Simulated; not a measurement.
**Nudged elastic band, with input and output: C₃H₅FO₂**

C₃H₅FO₂, SMILES COC1(F)CO1, computed with RKS BHLYP-D4/STO-3G.

It belongs to a series of runs on one base structure; here: band between the two ends. Figures and captions count atoms from 1; the log counts them from 0 in places.

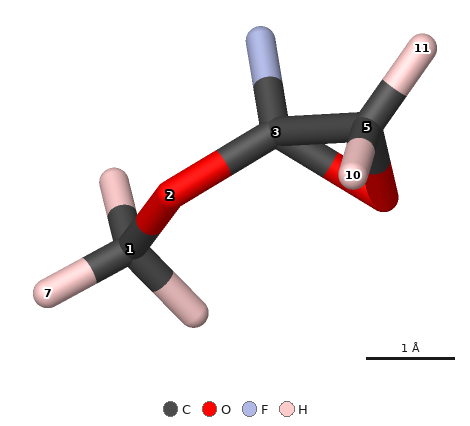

**Figure 1.** The structure as given in the input (stick view, seen at a tilt; atoms are numbered from 1 in the order of the input).

## The input
```yaml
crystal:
  periodic: [false, false, false]
  atoms:
    - { symbol: C, position_ang: [-1.550471, 0.748124, 0.424912] }
    - { symbol: O, position_ang: [-0.866349, -0.443274, -0.064357] }
    - { symbol: C, position_ang: [0.530506, -0.299865, 0.179603] }
    - { symbol: F, position_ang: [0.843784, -0.209762, 1.514405] }
    - { symbol: C, position_ang: [1.491441, -0.8947, -0.806361] }
    - { symbol: O, position_ang: [1.295787, 0.559936, -0.702151] }
    - { symbol: H, position_ang: [-2.621643, 0.58503, 0.256332] }
    - { symbol: H, position_ang: [-1.37658, 0.905104, 1.499946] }
    - { symbol: H, position_ang: [-1.234064, 1.649719, -0.121454] }
    - { symbol: H, position_ang: [1.099659, -1.376791, -1.708085] }
    - { symbol: H, position_ang: [2.453429, -1.280523, -0.45239] }
basis:
  gaussian: { orbitals: STO-3G }
hamiltonian:
  xc: { name: BHLYP }
  dispersion: d4
neb:
  order_check: false
  images: 5
  f_tol: 0.03
  max_iterations: 60
  final_atoms:
    - { symbol: C, position_ang: [-1.41294135, 0.62869273, 0.08244391] }
    - { symbol: O, position_ang: [-0.77398857, -0.29625432, 1.0023129] }
    - { symbol: C, position_ang: [0.60717821, -0.46903655, 0.67625092] }
    - { symbol: F, position_ang: [1.16755421, -1.21318794, 1.67952642] }
    - { symbol: C, position_ang: [1.20511009, -0.50463547, -0.70858339] }
    - { symbol: O, position_ang: [1.38371946, 0.65016071, 0.19257668] }
    - { symbol: H, position_ang: [-2.36549888, 0.91533108, 0.54432852] }
    - { symbol: H, position_ang: [-0.80168103, 1.5283469, -0.07970546] }
    - { symbol: H, position_ang: [-1.62074882, 0.15860686, -0.89101126] }
    - { symbol: H, position_ang: [0.58154945, -0.33871863, -1.59137755] }
    - { symbol: H, position_ang: [2.09524624, -1.11630735, -0.88636167] }
  initial_path:
    images:
      - { positions_ang: [[-1.550471, 0.748124, 0.424912], [-0.866349, -0.443274, -0.064357], [0.530506, -0.299865, 0.179603], [0.843784, -0.209762, 1.514405], [1.491441, -0.8947, -0.806361], [1.295787, 0.559936, -0.702151], [-2.621643, 0.58503, 0.256332], [-1.37658, 0.905104, 1.499946], [-1.234064, 1.649719, -0.121454], [1.099659, -1.376791, -1.708085], [2.453429, -1.280523, -0.45239]] }
      - { positions_ang: [[-1.51299057, 0.71971837, 0.36805503], [-0.86613318, -0.4821882, 0.10786694], [0.5304291, -0.34694006, 0.28626978], [0.98587985, -0.41973953, 1.56153115], [1.42968615, -0.81271741, -0.80230895], [1.24716462, 0.59668778, -0.53122944], [-2.59411968, 0.57067799, 0.22715248], [-1.32806628, 1.06736002, 1.34094296], [-1.20204873, 1.48695162, -0.31665415], [0.98059085, -1.21133634, -1.68642766], [2.39510686, -1.22547623, -0.53479814]] }
      - { positions_ang: [[-1.47551014, 0.69131274, 0.31119806], [-0.86591737, -0.5211024, 0.28009088], [0.5303522, -0.39401512, 0.39293655], [1.1279757, -0.62971706, 1.6086573], [1.36793129, -0.73073481, -0.79825689], [1.19854225, 0.63343955, -0.36030789], [-2.56659637, 0.55632598, 0.19797297], [-1.27955255, 1.22961603, 1.18193992], [-1.17003346, 1.32418423, -0.5118543], [0.86152271, -1.04588168, -1.66477032], [2.33678473, -1.17042946, -0.61720627]] }
      - { positions_ang: [[-1.43802971, 0.6629071, 0.25434109], [-0.86570155, -0.56001659, 0.45231482], [0.53027531, -0.44109018, 0.49960333], [1.27007155, -0.83969458, 1.65578345], [1.30617644, -0.64875222, -0.79420484], [1.14991987, 0.67019133, -0.18938633], [-2.53907305, 0.54197396, 0.16879345], [-1.23103883, 1.39187205, 1.02293689], [-1.13801819, 1.16141685, -0.70705445], [0.74245456, -0.88042702, -1.64311299], [2.27846259, -1.11538269, -0.69961441]] }
      - { positions_ang: [[-1.42966693, 0.65150231, 0.19704203], [-0.83513056, -0.47209584, 0.63564751], [0.55590961, -0.45040564, 0.55848586], [1.2358991, -0.96419237, 1.66369777], [1.27248766, -0.6007133, -0.76566436], [1.22785307, 0.66351445, -0.06206533], [-2.48121499, 0.66642634, 0.29397181], [-1.08791956, 1.43736366, 0.65538944], [-1.2989284, 0.82714685, -0.76837339], [0.68881952, -0.69985756, -1.62586784], [2.21739047, -1.11569091, -0.7618635]] }
      - { positions_ang: [[-1.42130414, 0.64009752, 0.13974297], [-0.80455957, -0.38417508, 0.8189802], [0.58154391, -0.4597211, 0.61736839], [1.20172665, -1.08869016, 1.6716121], [1.23879887, -0.55267439, -0.73712388], [1.30578627, 0.65683758, 0.06525568], [-2.42335694, 0.79087871, 0.41915016], [-0.94480029, 1.48285528, 0.28784199], [-1.45983861, 0.49287685, -0.82969232], [0.63518449, -0.51928809, -1.6086227], [2.15631836, -1.11599913, -0.82411258]] }
      - { positions_ang: [[-1.41294135, 0.62869273, 0.08244391], [-0.77398857, -0.29625432, 1.0023129], [0.60717821, -0.46903655, 0.67625092], [1.16755421, -1.21318794, 1.67952642], [1.20511009, -0.50463547, -0.70858339], [1.38371946, 0.65016071, 0.19257668], [-2.36549888, 0.91533108, 0.54432852], [-0.80168103, 1.5283469, -0.07970546], [-1.62074882, 0.15860686, -0.89101126], [0.58154945, -0.33871863, -1.59137755], [2.09524624, -1.11630735, -0.88636167]] }
```

Hardware: 1 thread of Intel Xeon @ 2.50GHz (Skylake/Cascade Lake), 189 GiB of memory available, shared host.

Command:
```bash
dft run input.yaml --threads 1 --pin off --max-ram 2048MiB --backend cpu --events-out ev --progress --plain --runs-dir out
```

## Log
```
Engine: dft, x86_64-unknown-linux-gnu
Functional definition: BHLYP
  parameter a = 0.5
  exchange = (1 - a)*b88_x + a*exact_x
  correlation = lyp_c
554 factors; integrals over basis functions are off by at most 1.3e-5 eV
mean field evaluation 1: about -9859.3927 eV, gradient 3.5e1 eV
mean field evaluation 2: about -9860.6740 eV, gradient 3.1e1 eV
mean field evaluation 4: about -9863.2341 eV, gradient 1.2e0 eV
mean field evaluation 8: about -9863.3140 eV, gradient 3.1e-2 eV
mean field -9863.31396875 eV, -362.4701027571 hartree, gradient 4.2e-5 eV, S^2 0.000000; 0 other end points of the search recorded, 0 dependent functions left out
the calculation of the forces begins
reference -9863.31409414 eV, -362.4701073653 hartree; 24, 24 occupied and 11, 11 virtual orbitals, 554 factors
558 factors; integrals over basis functions are off by at most 2.6e-5 eV
mean field evaluation 16: about -9860.4827 eV, gradient 3.2e1 eV
mean field -9863.22807926 eV, -362.4669463766 hartree, gradient 5.6e-5 eV, S^2 0.000000; 0 other end points of the search recorded, 0 dependent functions left out
[... from here on the field's lines of each further geometry are left out, up to the last ...]
NEB iter   1: max|band force component| = 6.714e0 eV/Å  barrier→ = 1.4848 eV  barrier← = 1.4070 eV  Δτ_max = 0.1411 Å  (158 SCF iters)
NEB iter   2: max|band force component| = 1.446e0 eV/Å  barrier→ = 0.1842 eV  barrier← = 0.1063 eV  Δτ_max = 0.0764 Å  (132 SCF iters)
NEB iter   3: max|band force component| = 5.157e-1 eV/Å  barrier→ = 0.1133 eV  barrier← = 0.0354 eV  Δτ_max = 0.0228 Å  (132 SCF iters)
NEB iter   4: max|band force component| = 8.934e-2 eV/Å  barrier→ = 0.1058 eV  barrier← = 0.0279 eV  CI = image 3  Δτ_max = 0.0646 Å  (138 SCF iters)
NEB iter   5: max|band force component| = 1.227e-1 eV/Å  barrier→ = 0.1071 eV  barrier← = 0.0293 eV  CI = image 3  Δτ_max = 0.0207 Å  (132 SCF iters)
NEB iter   6: max|band force component| = 4.838e-2 eV/Å  barrier→ = 0.1070 eV  barrier← = 0.0291 eV  CI = image 3  Δτ_max = 0.0164 Å  (138 SCF iters)
the calculation of the forces begins
reference -9863.22056029 eV, -362.4666700595 hartree; 24, 24 occupied and 11, 11 virtual orbitals, 556 factors
556 factors; integrals over basis functions are off by at most 3.0e-5 eV
mean field evaluation 384: about -9863.2019 eV, gradient 2.4e-4 eV
mean field -9863.20187953 eV, -362.4659835544 hartree, gradient 1.8e-5 eV, S^2 0.000000; 1 other end points of the search recorded, 0 dependent functions left out
the calculation of the forces begins
reference -9863.20200038 eV, -362.4659879957 hartree; 24, 24 occupied and 11, 11 virtual orbitals, 556 factors
NEB iter   7: max|band force component| = 1.512e-2 eV/Å  barrier→ = 0.1069 eV  barrier← = 0.0290 eV  CI = image 3  Δτ_max = 0.0000 Å  (247 SCF iters)
```

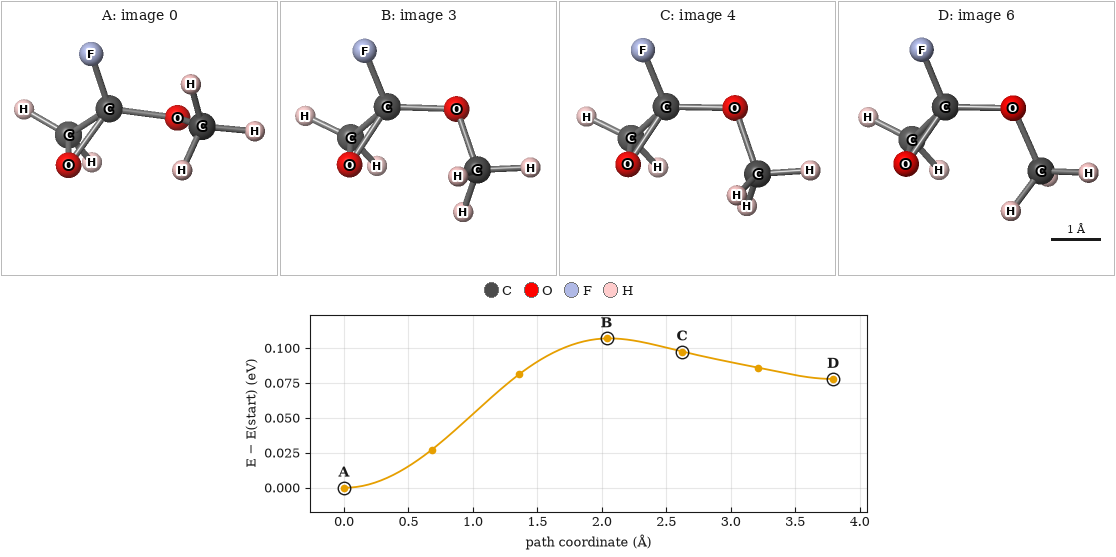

**Figure 2.** Images of the last band (counted from 0; ball-and-stick, seen at a tilt) above the energy along the path; the line is a cubic interpolation that uses the forces. The highest image is number 3, 0.107 eV above the start and 0.029 eV above the end (the climbing image); the end lies 0.078 eV above the start. The path is 3.79 Å long. The band converged in 7 iterations.

```
Total energy: -9863.40274026 eV, -362.4733650502 hartree
Atom 0 at    -1.465320     0.700784     0.223407 Å, force    -0.003397    -0.001832    -0.007990 eV/Å
Atom 1 at    -0.859724    -0.572770     0.579015 Å, force     0.000254     0.001148     0.002058 eV/Å
Atom 2 at     0.569115    -0.487058     0.510129 Å, force     0.000497    -0.003072     0.000530 eV/Å
Atom 3 at     1.118917    -0.925414     1.687343 Å, force    -0.000913     0.001996    -0.001091 eV/Å
Atom 4 at     1.331052    -0.644507    -0.782393 Å, force     0.000262    -0.000960     0.004687 eV/Å
Atom 5 at     1.194823     0.657075    -0.107464 Å, force     0.000617     0.000373    -0.002794 eV/Å
Atom 6 at    -2.549047     0.553689     0.310151 Å, force     0.001650    -0.000569    -0.000731 eV/Å
Atom 7 at    -1.158632     1.511019     0.901537 Å, force    -0.000483     0.002193     0.004281 eV/Å
Atom 8 at    -1.227082     1.001051    -0.808020 Å, force     0.001813     0.000276     0.004964 eV/Å
Atom 9 at     0.779951    -0.761988    -1.720866 Å, force    -0.001071     0.000453    -0.002626 eV/Å
Atom 10 at     2.331448    -1.088883    -0.772439 Å, force     0.000771    -0.000004    -0.001289 eV/Å
Dipole moment:    -0.071676     0.050462    -0.231411 e Å
this run last wrote the band of iteration 7 to [file]
```

## The last band as extended XYZ (Å, eV, eV/Å)
```
11
Properties=species:S:1:pos:R:3:forces:R:3 image=0 energy=-9863.50952
C    -1.5505    0.7481    0.4249   -0.0022   0.0043  -0.0021
O    -0.8663   -0.4433   -0.0644    0.0057   0.0006   0.0050
C     0.5305   -0.2999    0.1796   -0.0071  -0.0042  -0.0044
F     0.8438   -0.2098    1.5144    0.0009   0.0007  -0.0011
C     1.4914   -0.8947   -0.8064   -0.0010  -0.0011   0.0041
O     1.2958    0.5599   -0.7022    0.0012   0.0011  -0.0002
H    -2.6216    0.5850    0.2563    0.0002   0.0007   0.0010
H    -1.3766    0.9051    1.4999   -0.0013  -0.0001  -0.0004
H    -1.2341    1.6497   -0.1215    0.0014  -0.0041   0.0012
H     1.0997   -1.3768   -1.7081    0.0017   0.0013  -0.0020
H     2.4534   -1.2805   -0.4524    0.0005   0.0006  -0.0010
11
Properties=species:S:1:pos:R:3:forces:R:3 image=1 energy=-9863.48249
C    -1.5228    0.7459    0.3612   -0.0012  -0.0014   0.0084
O    -0.8777   -0.5402    0.1253   -0.0005   0.0062  -0.0217
C     0.5303   -0.3867    0.2967   -0.0015   0.0084  -0.0129
F     0.9177   -0.4602    1.6128   -0.0112   0.0273  -0.0063
C     1.4518   -0.8202   -0.8080    0.0054  -0.0091  -0.0030
O     1.2202    0.6003   -0.5070    0.0036  -0.0034  -0.0216
H    -2.6034    0.5714    0.2939   -0.0031   0.0000  -0.0015
H    -1.2869    1.1539    1.3554   -0.0078  -0.0218   0.0217
H    -1.2282    1.4820   -0.4021   -0.0007   0.0229   0.0244
H     1.0190   -1.1922   -1.7425    0.0127  -0.0229   0.0005
H     2.4455   -1.2110   -0.5652    0.0045  -0.0062   0.0120
11
Properties=species:S:1:pos:R:3:forces:R:3 image=2 energy=-9863.42837
C    -1.4959    0.7308    0.2923   -0.0049   0.0025   0.0057
O    -0.8753   -0.5858    0.3437   -0.0020  -0.0034  -0.0159
C     0.5471   -0.4480    0.4097    0.0012   0.0098  -0.0203
F     1.0236   -0.6984    1.6726   -0.0118   0.0247   0.0012
C     1.3974   -0.7375   -0.7993    0.0034  -0.0101  -0.0073
O     1.1856    0.6320   -0.3073   -0.0007  -0.0033  -0.0190
H    -2.5793    0.5611    0.3132   -0.0033  -0.0006  -0.0012
H    -1.2154    1.3615    1.1489   -0.0073  -0.0152   0.0281
H    -1.2327    1.2625   -0.6345    0.0013   0.0252   0.0197
H     0.9050   -0.9893   -1.7443    0.0151  -0.0249  -0.0028
H     2.4054   -1.1459   -0.6745    0.0089  -0.0046   0.0118
11
Properties=species:S:1:pos:R:3:forces:R:3 image=3 energy=-9863.40262
C    -1.4653    0.7008    0.2234   -0.0034  -0.0018  -0.0080
O    -0.8597   -0.5728    0.5790    0.0003   0.0011   0.0021
C     0.5691   -0.4871    0.5101    0.0005  -0.0031   0.0005
F     1.1189   -0.9254    1.6873   -0.0009   0.0020  -0.0011
C     1.3311   -0.6445   -0.7824    0.0003  -0.0010   0.0047
O     1.1948    0.6571   -0.1075    0.0006   0.0004  -0.0028
H    -2.5490    0.5537    0.3102    0.0016  -0.0006  -0.0007
H    -1.1586    1.5110    0.9015   -0.0005   0.0022   0.0043
H    -1.2271    1.0011   -0.8080    0.0018   0.0003   0.0050
H     0.7800   -0.7620   -1.7209   -0.0011   0.0005  -0.0026
H     2.3314   -1.0889   -0.7724    0.0008   0.0000  -0.0013
11
Properties=species:S:1:pos:R:3:forces:R:3 image=4 energy=-9863.41201
C    -1.4338    0.6806    0.1675   -0.0141  -0.0055  -0.0020
O    -0.8271   -0.4842    0.7888    0.0122  -0.0031   0.0063
C     0.5912   -0.4866    0.5882   -0.0126  -0.0026  -0.0064
F     1.1807   -1.0478    1.6898    0.0119  -0.0074   0.0076
C     1.2622   -0.5959   -0.7591   -0.0114   0.0059   0.0034
O     1.2474    0.6615    0.0106    0.0106  -0.0067   0.0115
H    -2.5108    0.5941    0.3568   -0.0028   0.0025  -0.0003
H    -1.0667    1.6198    0.6063    0.0054   0.0165  -0.0056
H    -1.2677    0.7142   -0.9192    0.0049  -0.0112  -0.0101
H     0.6598   -0.6128   -1.6723   -0.0058   0.0071  -0.0025
H     2.2305   -1.1001   -0.8370    0.0016   0.0045  -0.0020
11
Properties=species:S:1:pos:R:3:forces:R:3 image=5 energy=-9863.42346
C    -1.4197    0.6587    0.1214   -0.0031  -0.0030   0.0021
O    -0.7966   -0.3801    0.9227    0.0043   0.0029   0.0020
C     0.6028   -0.4759    0.6397   -0.0077  -0.0053  -0.0011
F     1.1872   -1.1367    1.6872    0.0053  -0.0038   0.0027
C     1.2239   -0.5538   -0.7334   -0.0032   0.0016   0.0022
O     1.3216    0.6566    0.1045    0.0042  -0.0036   0.0052
H    -2.4586    0.7245    0.4668   -0.0002   0.0035   0.0021
H    -0.9294    1.6331    0.2593    0.0037   0.0044  -0.0106
H    -1.4207    0.4141   -0.9512   -0.0032  -0.0088  -0.0030
H     0.6045   -0.4761   -1.6314    0.0005   0.0091  -0.0004
H     2.1505   -1.1213   -0.8652   -0.0006   0.0030  -0.0011
11
Properties=species:S:1:pos:R:3:forces:R:3 image=6 energy=-9863.43164
C    -1.4129    0.6287    0.0824   -0.0003   0.0047  -0.0035
O    -0.7740   -0.2963    1.0023   -0.0064  -0.0038   0.0065
C     0.6072   -0.4690    0.6763    0.0062   0.0031  -0.0119
F     1.1676   -1.2132    1.6795   -0.0006  -0.0014   0.0051
C     1.2051   -0.5046   -0.7086   -0.0070   0.0055   0.0043
O     1.3837    0.6502    0.1926    0.0035  -0.0033  -0.0008
H    -2.3655    0.9153    0.5443    0.0024   0.0002  -0.0019
H    -0.8017    1.5283   -0.0797   -0.0040  -0.0045   0.0005
H    -1.6207    0.1586   -0.8910    0.0013   0.0013   0.0045
H     0.5815   -0.3387   -1.5914    0.0036  -0.0022  -0.0016
H     2.0952   -1.1163   -0.8864    0.0013   0.0003  -0.0013
```

## Summary

```csv
quantity,value
outcome,converged
"highest image above the start",0.107 eV
"highest image above the end",0.029 eV
wall time,3.3 min
peak memory,0.12 GiB
```

## Notes

Whether the highest image is a saddle point, and of what order, was not checked.
